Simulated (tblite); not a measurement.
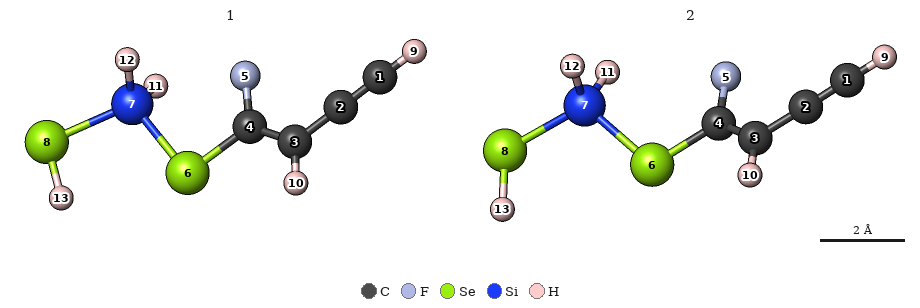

Two geometries of C4H5FSe2Si, drawn at one scale. One is the start of a relaxation, the other its converged end. The picture is a ball-and-stick view, seen at a tilt.

All numbers below come from GFN2-xTB geometry optimisation, gas phase in tblite 0.8.0. 

Q: Which of the two is the end point?

A: Structure 1 is the relaxed one. Over 100 geometry steps the energy falls by 0.399 eV. The largest move after the best rigid fit is that of F5, 0.60 Å. Largest moves by element: F 0.60 Å, H 0.53 Å, Se 0.31 Å, C 0.26 Å, Si 0.19 Å. Near-neighbour distances that change, for instance: Se8–H13 1.540 → 1.437 Å, C2–C3 1.450 → 1.405 Å, C4–F5 1.376 → 1.347 Å, C3–C4 1.308 → 1.335 Å. Among the angles between lasting bonds that change: Si7–Se8–H13 112.2° → 96.8°, C4–Se6–Si7 108.9° → 95.5°, H11–Si7–H12 106.5° → 113.7°. Among other motions, groups turn about Si7–Se8 by about 25°.

Run time: the GFN2-xTB geometry optimisation behind this (13 atoms in its input) took 0.68 s (wall time) on one thread of Arm Neoverse V2, with a peak memory of 0.17 GiB. The host was shared with other jobs.
